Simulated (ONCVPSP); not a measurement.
# Pseudopotential generation for Ta

System: tantalum (Ta, Z = 73), core [Xe] 4f14, reference valence 5d3 6s2, valence charge 5.
Method: ONCV potential, PBE, fully relativistic, made with ONCVPSP 4.0.1.

**The input**
```
# ATOM AND REFERENCE CONFIGURATION
# atsym  z   nc   nv     iexc    psfile
  Ta 73.00   12    2        4      upf
#
#   n    l    f
    1    0    2.00
    2    0    2.00
    2    1    6.00
    3    0    2.00
    3    1    6.00
    3    2   10.00
    4    0    2.00
    4    1    6.00
    4    2   10.00
    4    3   14.00
    5    0    2.00
    5    1    6.00
    5    2    3.00
    6    0    2.00
#
# PSEUDOPOTENTIAL AND OPTIMIZATION
# lmax
    2
#
#   l,   rc,      ep,       ncon, nbas, qcut
    0    2.35    0.00    4    6    3.00
    1    2.25    0.06    4    9    3.00
    2    2.00    0.00    4    8    5.20
#
# LOCAL POTENTIAL
# lloc, lpopt,  rc(5),   dvloc0
    4    5    1.60   -1.00
#
# VANDERBILT-KLEINMAN-BYLANDER PROJECTORs
# l, nproj, debl
    0    3    0.30
    1    3    3.40
    2    1    2.50
#
# MODEL CORE CHARGE
# icmod, fcfact, rcfact
    2    0.65    1.15
#
# LOG DERIVATIVE ANALYSIS
# epsh1, epsh2, depsh
   -2.00    5.00    0.02
#
# OUTPUT GRID
# rlmax, drl
    6.00    0.01
#
# TEST CONFIGURATIONS
# ncnf
    4
# nvcnf
#   n    l    f
    2
    5    2    3.00
    6    0    1.00
#
    2
    5    2    3.00
    6    0    0.00
#
    2
    5    2    2.00
    6    0    0.00
#
    3
    5    2    2.00
    6    0    2.00
    6    1    1.00
#
```

Hardware: 1 CPU thread, shared host.

Run as:
```bash
oncvpspr.x < Ta.dat > Ta.out
```

**Output (extracts)**
```
ONCVPSP  (Optimized Norm-Conservinng Vanderbilt PSeudopotential)
relativistic version 4.0.1

#   n    l    f        energy (Ha)
    1    0    2.00    -2.4724758D+03
    2    0    2.00    -4.2450630D+02
    2    1    6.00    -3.5896746D+02    -4.0565083D+02
    3    0    2.00    -9.7240755D+01
    3    1    6.00    -7.8821428D+01    -8.8871737D+01
    3    2   10.00    -6.2523633D+01    -6.4712374D+01
    4    0    2.00    -1.9825098D+01
    4    1    6.00    -1.4062643D+01    -1.6376519D+01
    4    2   10.00    -7.9769103D+00    -8.4019110D+00
    4    3   14.00    -8.7301315D-01    -9.4583964D-01
    5    0    2.00    -2.6766226D+00
    5    1    6.00    -1.3574616D+00    -1.6789822D+00
    5    2    3.00    -1.2375282D-01    -1.4521958D-01
    6    0    2.00    -2.0013872D-01

Reference configufation results
  iterations    29
  all-electron total energy (Ha)   -1.56258956D+04

Begin loop to  construct optimized pseudo wave functions
and semi-local pseudopoentials for all angular momenta

   Wellstate for l =  0  n =  7 kap= -1
     eigenvalue =   0.0999
     asymptotic potential =   0.5999
     half-point radius = 11.4925

   Wellstate for l =  0  n =  8 kap= -1
     eigenvalue =   0.3999
     asymptotic potential =   0.8999
     half-point radius = 10.5946

Calculating optimized projector #   1

 for l=   0

    Fraction of norm inside rc  0.205173
    Optimizing pswf for qcut=   3.01 a_B^-1,  ecut=   4.52 Ha
    Residual kinetic energy error=  1.29D-03 Ha

    Energy error per electron        Cutoff
         Ha          eV             Ha
         0.01000     0.27211        1.76
         0.00100     0.02721        5.81
         0.00010     0.00272       13.67
         0.00001     0.00027       21.03

Calculating optimized projector #   2

 for l=   0

    Fraction of norm inside rc  0.074415
    Optimizing pswf for qcut=   3.01 a_B^-1,  ecut=   4.52 Ha
    Residual kinetic energy error=  1.41D-04 Ha

    Energy error per electron        Cutoff
         Ha          eV             Ha
         0.01000     0.27211        1.68
         0.00100     0.02721        2.83
         0.00010     0.00272        5.75
         0.00001     0.00027       19.23

Calculating optimized projector #   3

 for l=   0

    Fraction of norm inside rc  0.078724
    Optimizing pswf for qcut=   3.01 a_B^-1,  ecut=   4.52 Ha
    Residual kinetic energy error=  1.83D-04 Ha

    Energy error per electron        Cutoff
         Ha          eV             Ha
         0.01000     0.27211        2.25
         0.00100     0.02721        3.46
         0.00010     0.00272        7.04
         0.00001     0.00027       19.13

   Wellstate for l =  1  n =  6 kap= -2
     eigenvalue =   0.0600
     asymptotic potential =   0.5600
     half-point radius =  5.4311

   Wellstate for l =  1  n =  8 kap= -2
     eigenvalue =   3.4600
     asymptotic potential =   3.9600
     half-point radius =  3.8019

   Wellstate for l =  1  n =  9 kap= -2
     eigenvalue =   6.8600
     asymptotic potential =   7.3600
     half-point radius =  3.5313

Calculating optimized projector #   1

 for l=   1

    Fraction of norm inside rc  0.092288
    Optimizing pswf for qcut=   3.01 a_B^-1,  ecut=   4.52 Ha

optimize: ERROR ps0norm > uunorm, code will stop
```

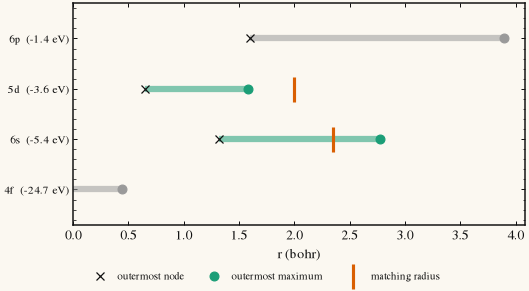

*Outer shells of the all-electron reference atom: each bar runs from the outermost node (or the nucleus) to the outermost maximum of u(r); the tick is the radius chosen for the pseudo-wave. Shells without a tick have no pseudo-wave of their own. Levels, nodes and maxima are from ld1.x, scalar-relativistic.*

- Radii against the shells: 6s: 2.35 bohr, between node and maximum; 5d: 2.00 bohr, outside the maximum.

**Outcome**

- outcome: ended with an error
- wall time: 1.3 s

**What went wrong**

The generator stopped with the message “optimize: ERROR ps0norm > uunorm, code will stop”. In words: the continuity conditions at rc already need more norm inside rc than the all-electron wave has, so norm conservation cannot be met. It was at work on the p channel when it stopped.
